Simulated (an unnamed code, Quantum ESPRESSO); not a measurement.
# BaHF (P-6m2): Raman and infrared activity, part 2 of 3

Wanted: vibrational spectra of BaHF (P-6m2) from linear and non-linear response.

Quantum ESPRESSO 8.0 development, patched; DFT LDA, scalar-relativistic, plane waves, PseudoDojo norm-conserving pseudopotentials.

So far. Step 2 (A first look): A gap of 2.3 eV opens on this mesh, so the crystal is taken as an insulator; the start stands at -2.0 GPa. Step 4 (Self-consistent run for the response): The cell stands at -0.0017 GPa, close enough for phonons. The relaxed cell has a = 4.210, c = 3.862 Å (conventional setting).

The structure was built from a prototype and need not be the compound's stable phase.

## (5) Linear response at Γ

At q = 0 one unit cell holds all displacements; symmetry groups them into irreducible representations that are solved one by one. The response to a field gives ε∞ and the Born charges, which polar modes need. Third-order response adds the Raman tensors.

The input, ph.in:

```
phonons
&INPUTPH
  prefix = 'x'
  outdir = './tmp'
  fildyn = 'g.dyn'
  tr2_ph = 1.0d-18
  epsil  = .true.
  lraman = .true.
  elop   = .true.
/
0.000000000000 0.000000000000 0.000000000000
```

Started as:

```console
OMP_NUM_THREADS=1 mpirun -n 4 ph.x -nk 4 -in ph.in > ph.out
```

Log:

```text
[banners, grids, parts of the stress and lines that vanish by symmetry left out]
[banner, memory and clock lines left out]
Program PHONON v.8.0dev

[...]
(   1q-points):
[...]
Exchange-correlation= PW
                           (   1   4   0   0   0   0   0)
[...]
kinetic-energy cut-off    =      84.0000  Ry
     charge density cut-off    =     336.0000  Ry
     convergence threshold     =      1.0E-18
[...]
Exchange-correlation= PW
                           (   1   4   0   0   0   0   0)
[...]
q = (   0.0000000   0.0000000   0.0000000 )
     13 Sym.Ops. (with q -> -q+G )
     G cutoff =  538.6971  (  41653 G-vectors)     FFT grid: ( 48, 48, 45)
     number of k points=    42
[...]
Mode symmetry, D_3h (-62m) point group:
[...]
Dielectric constant
[...]
End of electric fields calculation
          Dielectric constant in cartesian axis
          (       3.579654014       0.000000000       0.000000000 )
          (       0.000000000       3.579654014      -0.000000000 )
          (       0.000000000      -0.000000000       3.305000327 )
          Effective charges (d Force / dE) in cartesian axis without acoustic sum rule applied (asr)
           atom    1  Ba    Mean Z*:        2.53951
      Ex  (        2.88109       -0.00000        0.00000 )
      Ey  (       -0.00000        2.88109        0.00000 )
      Ez  (        0.00000        0.00000        1.85635 )
           atom    2  F     Mean Z*:       -1.50080
      Ex  (       -1.84914       -0.00000        0.00000 )
      Ey  (       -0.00000       -1.84914       -0.00000 )
      Ez  (       -0.00000        0.00000       -0.80413 )
           atom    3  H     Mean Z*:       -1.03723
      Ex  (       -1.03187       -0.00000       -0.00000 )
      Ey  (       -0.00000       -1.03187        0.00000 )
      Ez  (        0.00000       -0.00000       -1.04793 )
          Effective charges Sum: Mean:        0.00148
[...]
Effective charges (d Force / dE) in cartesian axis with asr applied:
           atom    1  Ba    Mean Z*:        2.53902
[...]
atom    2  F     Mean Z*:       -1.50130
[...]
atom    3  H     Mean Z*:       -1.03772
[...]
Dielectric constant from finite-differences
          (       3.579606091       0.000000000       0.000000000 )
          (       0.000000000       3.579606091       0.000000000 )
          (       0.000000000       0.000000000       3.304944045 )
[...]
(       0.000000000      17.738537986       0.000000000 )
          (      17.738537986       0.000000005       0.000000000 )
          (       0.000000000       0.000000000       0.000000000 )
          (      17.738537986       0.000000005       0.000000000 )
          (       0.000000005     -17.738537985       0.000000000 )
          (       0.000000000       0.000000000       0.000000000 )
          (       0.000000000       0.000000000       0.000000000 )
          (       0.000000000       0.000000000       0.000000000 )
[...]
(      -0.000000000       0.361587126      -0.000000000 )
          (      -0.000000000      -0.000000000       0.000000000 )
          (       0.000000000       0.000000000       0.000000000 )
          (       0.000000000       0.000000000       0.000000000 )
          (       0.000000000       0.000000000       0.000000000 )
[...]
Representation #   1 modes #   1   2
[...]
End of self-consistent calculation
     Convergence has been achieved
     Representation #   2 modes #   3   4
[...]
End of self-consistent calculation
     Convergence has been achieved
     Representation #   3 modes #   5   6
[...]
End of self-consistent calculation
     Convergence has been achieved
     Representation #   4 mode #   7
[...]
End of self-consistent calculation
     Convergence has been achieved
     Representation #   5 mode #   8
[...]
End of self-consistent calculation
     Convergence has been achieved
     Representation #   6 mode #   9
[...]
End of self-consistent calculation
     Convergence has been achieved
[...]
Dielectric constant in cartesian axis
          (       3.579654014       0.000000000       0.000000000 )
          (       0.000000000       3.579654014      -0.000000000 )
          (       0.000000000      -0.000000000       3.305000327 )
          Effective charges (d Force / dE) in cartesian axis without acoustic sum rule applied (asr)
           atom    1  Ba    Mean Z*:        2.53951
      Ex  (        2.88109       -0.00000        0.00000 )
      Ey  (       -0.00000        2.88109        0.00000 )
      Ez  (        0.00000        0.00000        1.85635 )
           atom    2  F     Mean Z*:       -1.50080
      Ex  (       -1.84914       -0.00000        0.00000 )
      Ey  (       -0.00000       -1.84914       -0.00000 )
      Ez  (       -0.00000        0.00000       -0.80413 )
           atom    3  H     Mean Z*:       -1.03723
      Ex  (       -1.03187       -0.00000       -0.00000 )
      Ey  (       -0.00000       -1.03187        0.00000 )
      Ez  (        0.00000       -0.00000       -1.04793 )
          Effective charges Sum: Mean:        0.00148
[...]
Effective charges (d Force / dE) in cartesian axis with asr applied:
           atom    1  Ba    Mean Z*:        2.53902
[...]
atom    2  F     Mean Z*:       -1.50130
[...]
atom    3  H     Mean Z*:       -1.03772
[...]
q = (    0.000000000   0.000000000   0.000000000 )
[...]
freq (    1) =       0.027202 [THz] =       0.907353 [cm-1]
     freq (    2) =       0.032450 [THz] =       1.082431 [cm-1]
     freq (    3) =       0.032450 [THz] =       1.082431 [cm-1]
     freq (    4) =       1.888833 [THz] =      63.004673 [cm-1]
     freq (    5) =       8.932076 [THz] =     297.941997 [cm-1]
     freq (    6) =       8.932076 [THz] =     297.941997 [cm-1]
     freq (    7) =      12.963398 [THz] =     432.412419 [cm-1]
     freq (    8) =      12.963398 [THz] =     432.412420 [cm-1]
     freq (    9) =      14.324244 [THz] =     477.805338 [cm-1]
[...]
Mode symmetry, D_3h (-62m) point group:
     freq (   1-   1) =          0.9  [cm-1]   --> A''2            I
     freq (   2-   3) =          1.1  [cm-1]   --> E'              I+R
     freq (   4-   4) =         63.0  [cm-1]   --> A''2            I
     freq (   5-   6) =        297.9  [cm-1]   --> E'              I+R
     freq (   7-   8) =        432.4  [cm-1]   --> E'              I+R
     freq (   9-   9) =        477.8  [cm-1]   --> A''2            I
```

Read from the output:

| Property | Result |
| --- | --- |
| miss of the charge sum rule | 0.004290 e |
| largest acoustic frequency at the zone centre before the sum rule | 1.08 cm⁻¹ |
| highest optical zone-centre mode (no LO-TO term) | 477.8 cm⁻¹ |
| lowest optical zone-centre mode | 63 cm⁻¹ |
| mean high-frequency dielectric constant | 3.488 |
| largest Born charge in size (third of the trace) | 2.540 e |

Born charge (rows field, columns displacement), before the sum rule (e), principal values of the symmetric part by kind of site:

| atom | atoms with these values | low | middle | high | mean |
| --- | --- | --- | --- | --- | --- |
| Ba1 | 1 | 1.86 | 2.88 | 2.88 | 2.54 |
| F2 | 1 | -1.85 | -1.85 | -0.80 | -1.50 |
| H3 | 1 | -1.05 | -1.03 | -1.03 | -1.04 |

In full for F2:

```
-1.85  0.00  0.00
 0.00 -1.85  0.00
 0.00  0.00 -0.80
```

High-frequency dielectric tensor:

```
3.58 0.00 0.00
0.00 3.58 0.00
0.00 0.00 3.31
```

The acoustic modes at Γ come out as far as 1.1 cm⁻¹ from zero, where they should vanish, a small numerical error; the Born charges miss their sum rule by 0.0043 e, which is good.

## (6) Modes with the sum rule

A rigid shift of the crystal must cost nothing, but grids and finite bases break this; the acoustic sum rule is imposed before the matrix is diagonalised again. With Born charges the intensities follow, and the static dielectric tensor.

The input, dynmat.in:

```
&INPUT
  fildyn = 'g.dyn'
  asr    = 'crystal'
  fileig = 'dynmat.eig'
  lperm  = .true.
/
```

Started as:

```console
dynmat.x -in dynmat.in > dynmat.out
```

Log:

```text
[banner, memory and clock lines left out]
Program DYNMAT v.8.0dev

     Reading Dynamical Matrix from file g.dyn
     ...Force constants read
     ...epsilon and Z* read
     ...Raman cross sections read
     Acoustic Sum Rule: || Z*(ASR) - Z*(orig)|| =    2.477542E-03
     Acoustic Sum Rule: ||dyn(ASR) - dyn(orig)||=    1.360334E-05
     A direction for q was not specified:TO-LO splitting will be absent

     Polarizability (A^3 units)
     multiply by 0.546637 for Clausius-Mossotti correction (not under assume_isolated = 'mt')
        12.168705    0.000000    0.000000
         0.000000   12.168705   -0.000000
         0.000000   -0.000000   10.873113

     IR activities are in (D/A)^2/amu units
     Raman activities are in A^4/amu units
     multiply Raman by 0.089289 for Clausius-Mossotti correction (not under assume_isolated = 'mt')

# mode   [cm-1]    [THz]      IR          Raman   depol.fact
    1     -0.00   -0.0000    0.0000         0.0000    0.7500
    2      0.00    0.0000    0.0000         0.0000    0.7500
    3      0.00    0.0000    0.0000         0.0000    0.7500
    4     62.98    1.8880    3.2333         0.0000    0.7484
    5    297.94    8.9319   19.3145        29.2549    0.7500
    6    297.94    8.9319   19.3145        29.2549    0.7500
    7    432.44   12.9641   10.6039       191.8888    0.7500
    8    432.44   12.9641   10.6039       191.8888    0.7500
    9    477.83   14.3248   23.3361         0.0000    0.6386

Electronic dielectric permittivity tensor (relative, adimensional)
         3.579654    0.000000    0.000000
         0.000000    3.579654   -0.000000
         0.000000   -0.000000    3.305000

 ... with zone-center polar mode contributions
        13.448726   -0.000000   -0.000000
        -0.000000   13.448726   -0.000000
        -0.000000   -0.000000   36.315577
```

This step gave:

```
lowest optical zone-centre mode : 62.98 cm⁻¹
mean static dielectric constant : 21.07
```

Unit eigenvectors of the mass-weighted matrix after the sum rule; no LO-TO term. The modes at Γ (shares of kinetic energy by element, %):

| mode | frequency (cm⁻¹) | symmetry | Ba % | F % | H % |
| --- | --- | --- | --- | --- | --- |
| 1 | 0.0 | acoustic | 87 | 12 | 1 |
| 2 | 0.0 | acoustic | 87 | 12 | 1 |
| 3 | 0.0 | acoustic | 87 | 12 | 1 |
| 4 | 63.0 | A''2 | 13 | 85 | 2 |
| 5 | 297.9 | E' | 12 | 66 | 22 |
| 6 | 297.9 | E' | 12 | 66 | 22 |
| 7 | 432.4 | E' | 1 | 22 | 77 |
| 8 | 432.4 | E' | 1 | 22 | 77 |
| 9 | 477.8 | A''2 | 0 | 3 | 97 |

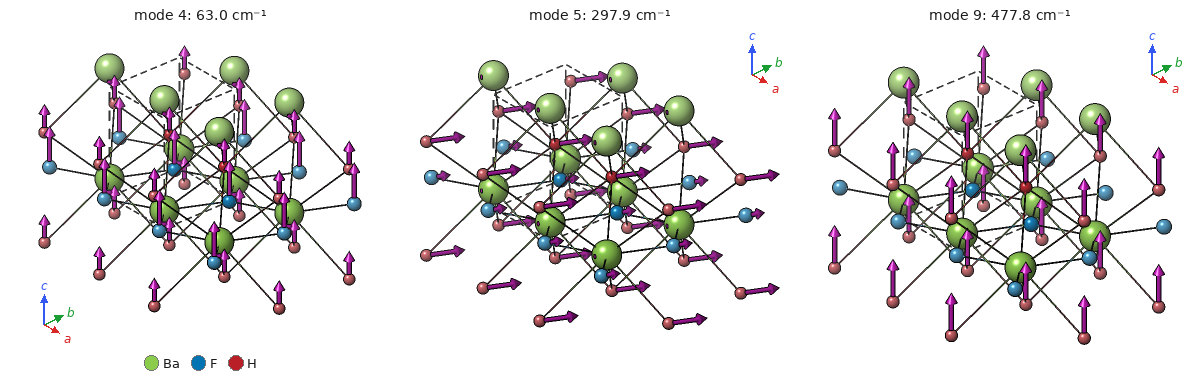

Displacement patterns of modes 4, 5 and 9 at Γ; arrows are exaggerated. 2×1×1 cells are drawn. Some periodic images of atoms are drawn too.

Degenerate modes summed, no LO-TO term. Infrared lines, with heights relative to the strongest:

| position (cm⁻¹) | lines merged | label | IR intensity, relative |
| --- | --- | --- | --- |
| 63 | 1 | A''2 | 8.4 |
| 298 | 2 | E' | 100 |
| 432 | 2 | E' | 55 |
| 478 | 1 | A''2 | 60 |

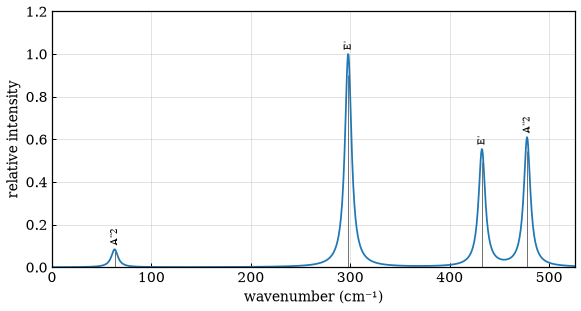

The infrared spectrum, broadened with Lorentzians of width 8 cm⁻¹; bars mark the lines.

Degenerate modes summed. Lines of the Raman spectrum (strongest = 100):

| position (cm⁻¹) | lines merged | label | Raman activity, relative |
| --- | --- | --- | --- |
| 63 | 1 | A''2 | 0.0 |
| 298 | 2 | E' | 15 |
| 432 | 2 | E' | 100 |
| 478 | 1 | A''2 | 0.0 |

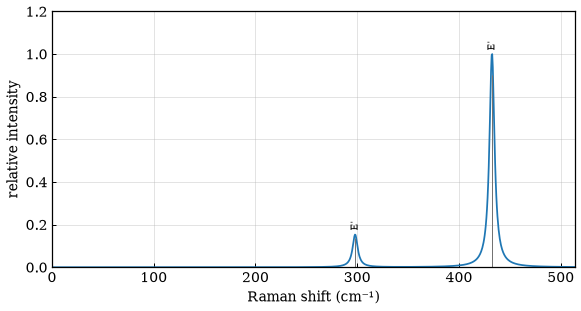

The Raman spectrum, broadened with Lorentzians of width 6 cm⁻¹; bars mark the lines.

Static dielectric tensor (ions relaxed, fixed cell):

```
13.45  0.00  0.00
 0.00 13.45  0.00
 0.00  0.00 36.32
```

The rule moves no optical mode by more than 0.1 cm⁻¹.

## (7) Sum rules set otherwise: a sum rule for molecules or wires on a crystal

This rule also removes rotations, which suits molecules and not a crystal; it is tried to see the harm.

The input, dynmat.in:

```
&INPUT
  fildyn = 'g.dyn'
  asr    = 'zero-dim'
  fileig = 'dynmat.eig'
  lperm  = .true.
/
```

Started as:

```console
dynmat.x -in dynmat.in > dynmat.out
```

Log:

```text
[banner, memory and clock lines left out]
Program DYNMAT v.8.0dev

     Reading Dynamical Matrix from file g.dyn
     ...Force constants read
     ...epsilon and Z* read
     ...Raman cross sections read
     Warning: this looks like a crystal, not a molecule in a box: use asr = 'crystal'
     Acoustic Sum Rule: || Z*(ASR) - Z*(orig)|| =    8.501973E-01
     Acoustic Sum Rule: ||dyn(ASR) - dyn(orig)||=    2.468354E-01
     Message from routine dynmat:
     WARNING: the charges keep any dipole. Ignore the strengths of the modes set to zero; with q typed a rigid rotation may get a frequency
     A direction for q was not specified:TO-LO splitting will be absent

     Polarizability (A^3 units)
     multiply by 0.546637 for Clausius-Mossotti correction (not under assume_isolated = 'mt')
        12.168705    0.000000    0.000000
         0.000000   12.168705   -0.000000
         0.000000   -0.000000   10.873113

     IR activities are in (D/A)^2/amu units
     Raman activities are in A^4/amu units
     multiply Raman by 0.089289 for Clausius-Mossotti correction (not under assume_isolated = 'mt')

# mode   [cm-1]    [THz]      IR          Raman   depol.fact
    1     -0.00   -0.0000   18.1355        97.7169    0.7500
    2     -0.00   -0.0000    5.5954        14.9898    0.7500
    3     -0.00   -0.0000    0.0741         0.2417    0.7500
    4      0.00    0.0000    0.5611         0.8547    0.7500
    5      0.00    0.0000    0.5502         0.7308    0.7500
    6      0.00    0.0000    8.8356         3.1585    0.7500
    7    319.86    9.5893    9.7883         0.6770    0.7500
    8    423.86   12.7071   24.5401       126.3196    0.7500
    9    607.02   18.1981   19.6386       197.5985    0.7500

Electronic dielectric permittivity tensor (relative, adimensional)
         3.579654    0.000000    0.000000
         0.000000    3.579654   -0.000000
         0.000000   -0.000000    3.305000

 ... with zone-center polar mode contributions
         6.487631    1.389319    2.223056
         1.389319    8.920055    0.235515
         2.223056    0.235515    5.330974
```

The run ended normally, but on settings that are not sound.

The fault: a sum rule for molecules or wires on a crystal; 3 optical modes are projected out to zero frequency, as if they were rotations, and the static dielectric tensor is spoilt.

For a crystal the rule has to be 'simple' or 'crystal'.

Zone-centre frequencies as printed; negative means imaginary. Modes:

| mode | frequency (cm⁻¹) |
| --- | --- |
| 1 | 0 |
| 2 | 0 |
| 3 | 0 |
| 4 | 0 |
| 5 | 0 |
| 6 | 0 |
| 7 | 319.9 |
| 8 | 423.9 |
| 9 | 607 |

## (8) Sum rules set otherwise (asr simple)

The rule can be imposed in more than one way; the choices should agree where the raw error is small.

The input, dynmat.in:

```
&INPUT
  fildyn = 'g.dyn'
  asr    = 'simple'
  fileig = 'dynmat.eig'
  lperm  = .true.
/
```

Started as:

```console
dynmat.x -in dynmat.in > dynmat.out
```

Log:

```text
[banner, memory and clock lines left out]
Program DYNMAT v.8.0dev

     Reading Dynamical Matrix from file g.dyn
     ...Force constants read
     ...epsilon and Z* read
     ...Raman cross sections read
     A direction for q was not specified:TO-LO splitting will be absent

     Polarizability (A^3 units)
     multiply by 0.546637 for Clausius-Mossotti correction (not under assume_isolated = 'mt')
        12.168705    0.000000    0.000000
         0.000000   12.168705   -0.000000
         0.000000   -0.000000   10.873113

     IR activities are in (D/A)^2/amu units
     Raman activities are in A^4/amu units
     multiply Raman by 0.089289 for Clausius-Mossotti correction (not under assume_isolated = 'mt')

# mode   [cm-1]    [THz]      IR          Raman   depol.fact
    1     -0.00   -0.0000    0.0000         0.0000    0.7500
    2     -0.00   -0.0000    0.0000         0.0000    0.7500
    3      0.00    0.0000    0.0000         0.0000    0.7500
    4     62.96    1.8876    3.2330         0.0000    0.7479
    5    297.93    8.9318   19.3154        29.2599    0.7500
    6    297.93    8.9318   19.3154        29.2599    0.7500
    7    432.41   12.9633   10.6030       191.8838    0.7500
    8    432.41   12.9633   10.6030       191.8838    0.7500
    9    477.81   14.3244   23.3364         0.0000    0.6005

Electronic dielectric permittivity tensor (relative, adimensional)
         3.579654    0.000000    0.000000
         0.000000    3.579654   -0.000000
         0.000000   -0.000000    3.305000

 ... with zone-center polar mode contributions
        13.449342   -0.000000   -0.000000
        -0.000000   13.449342    0.000000
        -0.000000    0.000000   36.325205

 )
 **************************************************************************
```

Read from the output:

* lowest optical zone-centre mode: 62.96 cm⁻¹

Zone-centre frequencies as printed; negative means imaginary. Modes:

| mode | frequency (cm⁻¹) |
| --- | --- |
| 1 | 0 |
| 2 | 0 |
| 3 | 0 |
| 4 | 62.96 |
| 5 | 297.9 |
| 6 | 297.9 |
| 7 | 432.4 |
| 8 | 432.4 |
| 9 | 477.8 |

Against the first rule no mode moves by more than 0.1 cm⁻¹.

## (9) Modes along a direction of q (1 0 0)

A longitudinal polar mode sets up a macroscopic field that stiffens it; the term hangs on the direction from which q goes to zero.

The input, dynmat.in:

```
&INPUT
  fildyn = 'g.dyn'
  asr    = 'crystal'
  fileig = 'dynmat.eig'
  q(1)   = 1.0
  q(2)   = 0.0
  q(3)   = 0.0
/
```

Started as:

```console
dynmat.x -in dynmat.in > dynmat.out
```

Log:

```text
[banner, memory and clock lines left out]
Program DYNMAT v.8.0dev

     Reading Dynamical Matrix from file g.dyn
     ...Force constants read
     ...epsilon and Z* read
     ...Raman cross sections read
     Acoustic Sum Rule: || Z*(ASR) - Z*(orig)|| =    2.477542E-03
     Acoustic Sum Rule: ||dyn(ASR) - dyn(orig)||=    1.360334E-05

     Polarizability (A^3 units)
     multiply by 0.546637 for Clausius-Mossotti correction (not under assume_isolated = 'mt')
        12.168705    0.000000    0.000000
         0.000000   12.168705   -0.000000
         0.000000   -0.000000   10.873113

     IR activities are in (D/A)^2/amu units
     Raman activities are in A^4/amu units
     multiply Raman by 0.089289 for Clausius-Mossotti correction (not under assume_isolated = 'mt')

# mode   [cm-1]    [THz]      IR          Raman   depol.fact
    1     -0.00   -0.0000    0.0000         0.0000    0.7500
    2      0.00    0.0000    0.0000         0.0000    0.7500
    3      0.00    0.0000    0.0000         0.0000    0.7500
    4     62.98    1.8880    3.2333         0.0000    0.7491
    5    297.94    8.9319   19.3145        29.2549    0.7500
    6    379.87   11.3881    0.8195        32.6814    0.7500
    7    432.44   12.9641   10.6039       191.8888    0.7500
    8    477.83   14.3248   23.3361         0.0000    0.6378
    9    657.41   19.7086   29.0988       188.4623    0.7500

[end of the log left out, with the tail of the file of modes that dynmat.x writes under the same name]
```

Read from the output:

- highest mode moved by the LO-TO term: 657.4 cm⁻¹

Zone-centre frequencies as printed; negative means imaginary. Modes:

| mode | frequency (cm⁻¹) |
| --- | --- |
| 1 | 0 |
| 2 | 0 |
| 3 | 0 |
| 4 | 62.98 |
| 5 | 297.9 |
| 6 | 379.9 |
| 7 | 432.4 |
| 8 | 477.8 |
| 9 | 657.4 |

The field moves 2 modes; the highest of them now lies at 657 cm⁻¹, where the highest that moved away lay at 432.

[end of part 2 of 3]

[Host names and launcher messages were left out of these logs when they were recorded.]

[Logs are printed without paths, hosts, clocks, repeated set-up lines and the standing remarks that a program may print on its own settings, such as how far it seeks lower states.]

[Hosts, paths, dates, database ids (printed as entryN), source tags and the programs' standing remarks are cut or masked in the printed files.]
